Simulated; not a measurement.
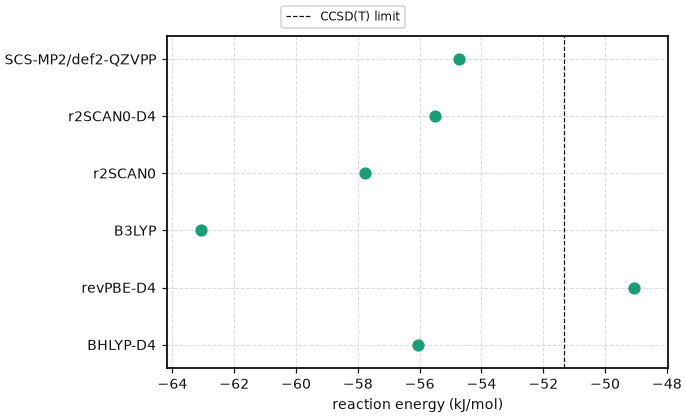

Electronic reaction energy of C₂H₈AlNO₂ (C[N](C)[Al]([OH])[OH]) + H₂O (O) → AlH₃O₃ ([OH][Al]([OH])[OH]) + C₂H₇N (CNC) (SMILES in brackets) at several levels (functionals in def2-TZVPP unless a basis is named), isolated molecules at PBE0-D4 triple-zeta geometries, minima by their frequencies, no zero-point or thermal terms. The line is frozen-core CCSD(T) at the basis limit (MP2 extrapolated from triple and quadruple zeta, plus CCSD(T) less MP2 in a smaller set). No dispersion term is added to r2SCAN0 and B3LYP. The distance of SCS-MP2/def2-QZVPP to the limit includes basis error.

Which level comes closest to the line (CCSD(T) limit), and which misses most?

Answer. Closest revPBE-D4 (−49.1 kJ/mol), against −51.3 kJ/mol; farthest B3LYP (−63.1 kJ/mol).

What do zero-point energy and temperature add?

Answer. Zero-point change 7.1 kJ/mol; at 298.15 K and 1 bar the CCSD(T) limit plus thermal terms gives an enthalpy of reaction of −48.7 and a free energy of −49.2 kJ/mol (harmonic PBE0-D4 modes, ideal gas).

Note: one conformer of each flexible molecule.
